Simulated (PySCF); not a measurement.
Frequency calculation of WNCl2

System: WNCl2, multiplicity 2.
Method: UKS-based PBE0, W def2-TZVP with ECP60, N def2-TZVP, Cl def2-TZVP; non-relativistic Hamiltonian with a scalar-relativistic core potential; density fitting (PySCF 2.14.0).

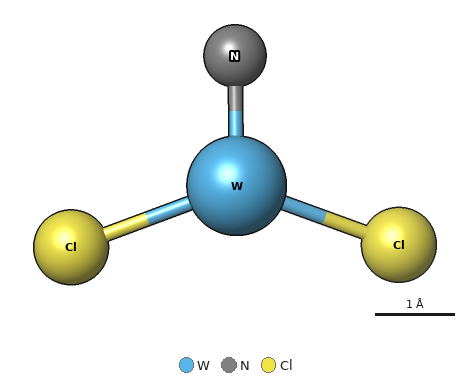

**Figure 1.** The structure (ball-and-stick view, seen on its broad side). Sticks mark near contacts. Bond lengths as drawn: Cl–W 2.26 Å and N–W 1.65 Å.

The input:
```python
from pyscf import gto, scf, dft
mol = gto.M(atom='''
W     -0.106946     0.093183    -0.074648
N     -1.418222    -0.330484    -0.989911
Cl    -0.619756    -0.197955     2.109063
Cl     1.766018    -0.197955    -1.308978''',
    basis={'W': 'def2-TZVP', 'N': 'def2-TZVP', 'Cl': 'def2-TZVP'},
    ecp={'W': 'def2-TZVP'},
    charge=0, spin=1)
mf = dft.UKS(mol, xc='PBE0')
mf.grids.atom_grid = (75, 302)
aux = {'W': 'def2-universal-JKFIT', 'N': 'def2-universal-JKFIT', 'Cl': 'def2-universal-JKFIT'}
mf = mf.density_fit(auxbasis=aux)
mf.conv_tol = 1e-09
mf.diis_space = 10
mf.max_cycle = 60
mf.verbose = 4
mf.kernel()
```

The script is an equivalent of the set-up of the self-consistent field. The run itself was carried out by a driver, which started from the orbitals of the step before it where there was one and computed the further properties.

Machine: 4 threads of Arm Neoverse V2, 24 GiB of memory available, shared host.

Run as:
```bash
OMP_NUM_THREADS=4 python axn.py task.json out
```

What the program printed:
```
init E= -1042.00405712482
  alpha nocc = 28  HOMO = -0.284254540440581  LUMO = -0.129507148815223
  beta  nocc = 27  HOMO = -0.321782408848537  LUMO = -0.136851775373792
  HOMO = -0.284254540441  LUMO = -0.136851775374  gap/eV = 4.01103
cycle= 1 E= -1042.00405712482  delta_E= 2.27e-12  |g|= 4.48e-06  |ddm|= 3.11e-06
  alpha nocc = 28  HOMO = -0.284255443191202  LUMO = -0.129508369909589
  beta  nocc = 27  HOMO = -0.321781978360405  LUMO = -0.136852890268965
  HOMO = -0.284255443191  LUMO = -0.136852890269  gap/eV = 4.01103
Extra cycle  E= -1042.00405712472  delta_E= 1.04e-10  |g|= 1.67e-05  |ddm|= 1.06e-05
converged SCF energy = -1042.00405712472  <S^2> = 0.76313087  2S+1 = 2.013088
```

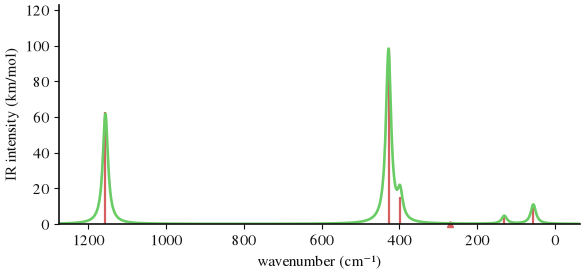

**Figure 2.** Harmonic infrared spectrum, unscaled: sticks (degenerate modes added up, dark ones marked on the axis) with a Lorentzian envelope of 16 cm⁻¹ full width, scaled to the tallest stick. 6 modes from 56 to 1156 cm⁻¹, none imaginary. The strongest line is at 428 cm⁻¹ (98 km/mol). All modes, in cm⁻¹ (km/mol): 56 (11.0), 130 (4.5), 271 (0.0), 398 (15.4), 428 (98), 1156 (63).

Summary:

```tsv
quantity	value
outcome	converged
total energy	−1042.004057 hartree
⟨S²⟩	0.763
zero-point energy	0.005555 hartree
dipole moment	2.41 D
wavenumbers, lowest and highest	56 and 1156 cm⁻¹
wall time	98 s (CPU time 5.4 min)
peak memory	1.6 GiB
```
